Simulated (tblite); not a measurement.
**C₅H₇NSe: molecular dynamics**

C₅H₇NSe, computed with GFN2-xTB Langevin dynamics, gas phase (tblite 0.8.0).

It belongs to a series of runs on one base structure; here: H on C replaced by N=CH2.

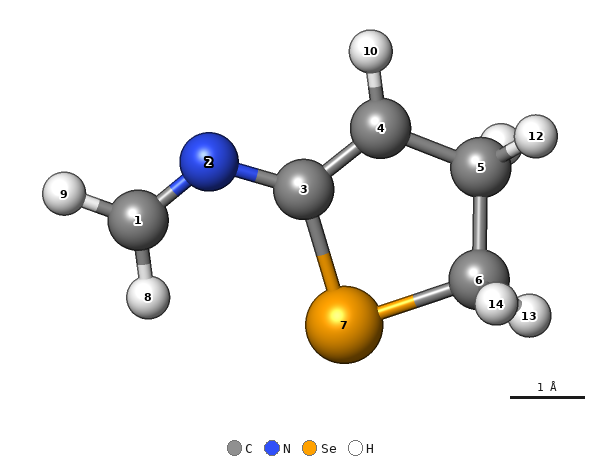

Figure 1. The input geometry (ball-and-stick view, seen on its broad side; atoms are numbered from 1 in the order of the input). Bond lengths as drawn: C–C 1.34 to 1.53 Å, C–H 1.08 to 1.10 Å, C–N 1.26 to 1.35 Å and C–Se 1.97 to 1.98 Å.

The input:
```
{"job": {"kind": "md", "xc": "GFN2-xTB", "basis": "xTB", "temperature": 300, "steps": 2000, "every": 50}, "charge": 0, "multiplicity": 1}
C      2.786154    -0.515205     0.857297
N      1.838791     0.304843     0.971475
C      0.638926     0.111357     0.383519
C     -0.411238     0.923418     0.538469
C     -1.699958     0.551455    -0.113971
C     -1.420856    -0.444795    -1.236374
Se     0.226269    -1.424682    -0.788676
H      2.702121    -1.442063     0.272722
H      3.719515    -0.305491     1.355103
H     -0.353155     1.802524     1.159975
H     -2.353240     0.103545     0.643559
H     -2.213275     1.432769    -0.505611
H     -2.226908    -1.163573    -1.375683
H     -1.233824     0.065424    -2.183972
```

The first line tells a small driver script what to run in tblite; the rest is the geometry in Å.

Machine: 1 CPU thread, shared host.

Run as:
```bash
OMP_NUM_THREADS=1 python <driver script> task.json out
```

Output:
```
t/fs     T/K      E/eV
    0.0   232.4   -552.97084
   25.0   227.1   -552.70225
   50.0   192.2   -552.57942
   75.0   204.4   -552.57552
  100.0   254.3   -552.72971
  125.0   306.4   -552.65446
  150.0   246.7   -552.63900
  175.0   231.2   -552.57574
  200.0   283.8   -552.61288
  225.0   305.8   -552.54238
  250.0   210.9   -552.51724
  275.0   271.7   -552.48805
  300.0   231.7   -552.56391
  325.0   299.4   -552.59998
  350.0   222.6   -552.62616
  375.0   244.6   -552.48680
  400.0   295.8   -552.56307
  425.0   259.5   -552.40617
  450.0   301.9   -552.49559
  475.0   336.9   -552.50268
  500.0   312.8   -552.39560
  525.0   309.4   -552.31989
  550.0   311.6   -552.46505
  575.0   239.8   -552.30676
  600.0   316.8   -552.41363
  625.0   339.6   -552.46525
  650.0   395.9   -552.46076
  675.0   429.2   -552.52220
  700.0   267.1   -552.27940
  725.0   278.4   -552.38102
  750.0   262.4   -552.49356
  775.0   314.6   -552.52728
  800.0   331.2   -552.52224
  825.0   278.0   -552.45186
  850.0   301.8   -552.44528
  875.0   281.5   -552.40623
  900.0   318.3   -552.36669
  925.0   377.2   -552.34195
  950.0   463.9   -552.46838
  975.0   488.0   -552.54515
 1000.0   322.3   -552.32000
```

Trajectory as extended XYZ (Å, eV, eV/Å), 7 of the 41 frames kept, from step=0 to step=40:
```
14
Properties=species:S:1:pos:R:3:forces:R:3 step=0 time_fs=0.0 energy=-552.97084 temperature=232.4
C     2.7862   -0.5152    0.8573   -0.0008  -0.0023   0.0011
N     1.8388    0.3048    0.9715    0.0020  -0.0011  -0.0052
C     0.6389    0.1114    0.3835   -0.0025   0.0026  -0.0004
C    -0.4112    0.9234    0.5385   -0.0021   0.0003  -0.0054
C    -1.7000    0.5515   -0.1140   -0.0011  -0.0021   0.0017
C    -1.4209   -0.4448   -1.2364   -0.0004   0.0014   0.0058
Se    0.2263   -1.4247   -0.7887    0.0007   0.0039  -0.0020
H     2.7021   -1.4421    0.2727    0.0010  -0.0001   0.0022
H     3.7195   -0.3055    1.3551   -0.0013   0.0004  -0.0005
H    -0.3532    1.8025    1.1600   -0.0013  -0.0035  -0.0035
H    -2.3532    0.1035    0.6436   -0.0046   0.0004  -0.0041
H    -2.2133    1.4328   -0.5056    0.0061  -0.0030   0.0013
H    -2.2269   -1.1636   -1.3757    0.0034   0.0013   0.0004
H    -1.2338    0.0654   -2.1840    0.0008   0.0017   0.0089
14
Properties=species:S:1:pos:R:3:forces:R:3 step=7 time_fs=175.0 energy=-552.57574 temperature=231.2
C     2.8788   -0.1913    0.6845   -0.0236   2.0295   1.8061
N     1.8398    0.4966    0.9772    0.3907  -1.1583   0.0189
C     0.6274    0.1262    0.5420   -0.4984  -0.3594  -1.3546
C    -0.5670    0.7166    0.6854    1.2224  -0.3306  -0.0288
C    -1.7802    0.1188    0.1183   -1.3082  -0.4554   1.5246
C    -1.5161   -1.0694   -0.7901   -0.3185  -0.7565   0.6083
Se    0.3956   -1.4654   -0.6990    0.3535   0.1313  -0.1228
H     2.9448   -0.9627   -0.0421   -0.1393  -0.7542  -0.5026
H     3.7610    0.0958    1.2885   -0.3199  -0.2487  -0.7833
H    -0.6112    1.5815    1.2858   -0.3115   0.8280   0.5083
H    -2.3824   -0.2513    0.9984    0.2756   0.3517  -0.4831
H    -2.4168    0.8759   -0.3451    0.1455   0.0005  -0.1721
H    -1.9920   -2.0405   -0.4310    0.1961   1.2654  -0.5303
H    -1.8881   -0.7774   -1.7638    0.3358  -0.5435  -0.4886
14
Properties=species:S:1:pos:R:3:forces:R:3 step=13 time_fs=325.0 energy=-552.59998 temperature=299.4
C     2.8428    0.3323    0.5657    0.6741   0.0450   0.0226
N     1.6888    0.5543    1.0073   -1.1371   0.2681  -0.7936
C     0.5831   -0.0899    0.5121   -0.3326  -0.0919   0.7729
C    -0.6878    0.0670    0.9642    2.1653   1.0285   0.7321
C    -1.7468   -0.8177    0.5301   -0.9976   1.1751  -0.4516
C    -1.3283   -1.4048   -0.7560   -1.0402  -1.6854  -2.0647
Se    0.5719   -1.4418   -0.9565    1.0948   0.0541   0.3859
H     3.0319   -0.5276   -0.0958    0.1426   0.1984  -0.1629
H     3.6950    0.9873    0.8415   -0.7710  -0.6657   0.0345
H    -0.9336    0.8808    1.6262    0.1751  -0.0551   0.3431
H    -2.0097   -1.5577    1.2469    0.0206  -0.6656   0.8342
H    -2.6345   -0.2013    0.3796   -0.3970  -0.0474  -0.0123
H    -1.7222   -2.4486   -0.8480    0.3497   0.5483  -0.1277
H    -1.7124   -0.8594   -1.6468    0.0533  -0.1064   0.4877
14
Properties=species:S:1:pos:R:3:forces:R:3 step=20 time_fs=500.0 energy=-552.39560 temperature=312.8
C     3.0283    0.7722    0.4346   -1.0589  -1.3348   0.0472
N     1.8635    0.9119    0.9488    2.1075  -0.2659  -0.1261
C     0.9460   -0.0394    0.8150   -2.6917   0.2351  -0.5039
C    -0.3025    0.1152    1.3634    2.5391   0.4596   0.8034
C    -1.4567   -0.6940    1.0044   -0.1115  -1.1337   0.6338
C    -1.1142   -1.5700   -0.2063    0.8104  -1.4883   0.2648
Se    0.8734   -1.4143   -0.6643   -0.4506   0.4857   0.7285
H     3.2586   -0.1938   -0.1286   -0.0419   1.0332   0.3739
H     3.8115    1.4768    0.5974    0.0529   0.3455  -0.0581
H    -0.3810    0.8422    2.1877   -0.1083  -0.3195  -0.5354
H    -1.8242   -1.3215    1.8803    0.4815   0.4761  -0.8813
H    -2.1937    0.0791    0.8894   -0.9632  -0.0350  -0.7423
H    -1.1753   -2.6879    0.0160   -0.3041   1.3647  -0.1805
H    -1.6158   -1.3704   -1.1474   -0.2611   0.1773   0.1762
14
Properties=species:S:1:pos:R:3:forces:R:3 step=27 time_fs=675.0 energy=-552.52220 temperature=429.2
C     3.3380    0.6869    0.2937   -1.2073  -0.5752  -0.2993
N     2.2589    0.8926    0.9203    0.2162   0.1837  -0.0442
C     1.1281    0.1904    0.7760   -0.0261  -0.3166   0.1263
C     0.0445    0.4058    1.5176   -0.9518   0.9976   0.9208
C    -1.2048   -0.4076    1.2629    0.6848   0.0284   1.6190
C    -1.2258   -0.9122   -0.1286    1.7153  -1.8346   0.6382
Se    0.8085   -1.3300   -0.4777   -1.0695   0.4051  -0.1176
H     3.3609   -0.1781   -0.4271    0.5583   0.7142   0.3676
H     4.0900    1.4319    0.4574    0.5091  -0.3066  -0.2025
H     0.0008    1.2074    2.3140    0.1824  -1.0120  -1.0384
H    -1.1433   -1.2950    1.9053    0.0033   0.0539   0.3243
H    -2.0677    0.1624    1.6095   -0.1986  -0.0124  -0.4130
H    -1.7838   -1.8359   -0.2668    0.1033  -0.0192   0.0180
H    -1.5304   -0.1949   -0.7907   -0.5195   1.6938  -1.8992
14
Properties=species:S:1:pos:R:3:forces:R:3 step=33 time_fs=825.0 energy=-552.45186 temperature=278.0
C     3.5809    0.2539    0.8166    0.4704  -0.8133  -1.8427
N     2.4456    0.6490    1.1282    0.8296   1.0939   1.3175
C     1.3051    0.0443    0.9113   -0.8757   0.1191   0.0747
C     0.2649    0.5097    1.6024   -0.7725   0.1126   0.4836
C    -1.0268   -0.1376    1.3473   -1.6818   0.7985  -0.8091
C    -1.0405   -0.9436    0.0882    1.0007  -0.4984  -1.5137
Se    0.8229   -1.4895   -0.2513    0.6675   0.2851  -0.1676
H     3.6224   -0.5556    0.0735    0.5124  -0.4451   0.1651
H     4.4777    0.7915    1.0146    0.2174   0.2872   0.3607
H     0.3106    1.2788    2.3882    0.1928  -0.4183  -0.7007
H    -1.3593   -0.7646    2.1292   -0.1649  -0.5983   1.3024
H    -1.8250    0.5992    1.1745    0.0988   0.2807   0.5005
H    -1.5308   -1.8978    0.0857   -0.6841  -0.3347   0.4607
H    -1.3928   -0.4193   -0.8166    0.1891   0.1308   0.3688
14
Properties=species:S:1:pos:R:3:forces:R:3 step=40 time_fs=1000.0 energy=-552.32000 temperature=322.3
C     3.5588    0.0767    1.1065   -0.9722  -0.6875  -1.0110
N     2.3836    0.4100    1.3925   -0.9766   0.2430   0.7774
C     1.1629   -0.0087    0.9599    0.6438   0.0395   0.2305
C     0.0121    0.4325    1.4928    0.7657   0.8826   1.0998
C    -1.3126   -0.1096    1.0495    0.3067   0.0646   1.3772
C    -1.1918   -0.8558   -0.2375    1.3338  -0.0846  -1.1149
Se    0.8123   -1.4996   -0.3089   -0.8012   0.5474  -0.1355
H     3.7827   -0.5642    0.2486    0.1455  -0.2223  -0.0406
H     4.3594    0.3914    1.7227    0.4681   0.4615   0.3066
H     0.0012    1.2895    2.2597    0.1545  -1.4332  -1.1699
H    -1.7193   -0.8402    1.8075    0.2496   1.0154  -0.3340
H    -1.8184    0.8601    1.0738   -1.1686  -0.6520  -0.5679
H    -1.7227   -1.8008   -0.3187   -0.2512   0.2615   0.0714
H    -1.3372   -0.2274   -1.1423    0.1020  -0.4360   0.5109
```

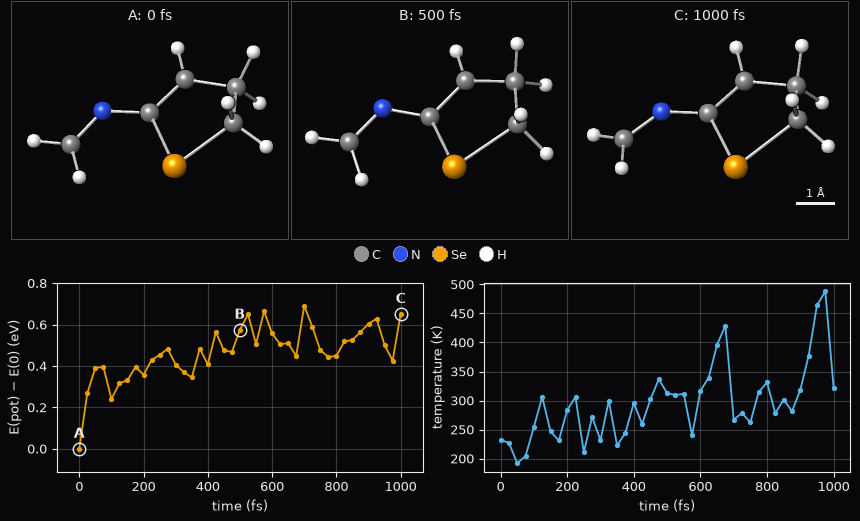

Figure 2. Frames of the molecular dynamics (ball-and-stick, seen at a tilt) above the curves, on which the letters mark them. The trajectory kept here has 41 frames over 1000 fs. The temperature starts at 232 K, ranges from 192 to 488 K and averages 330 K over the second half. The potential energy ends 0.651 eV above its first value. After an unweighted best fit of the last frame on the first, the root-mean-square displacement is 0.21 Å, and H8 has moved furthest (0.42 Å).

Results in brief:

```tsv
quantity	value
outcome	finished
mean temperature over the second half	330 K
trajectory	41 frames kept, 1000 fs
wall time	43 s
peak memory	0.18 GiB
```

Hardware used: one thread of Intel Xeon at 2.5 GHz. The machine was shared with other jobs.
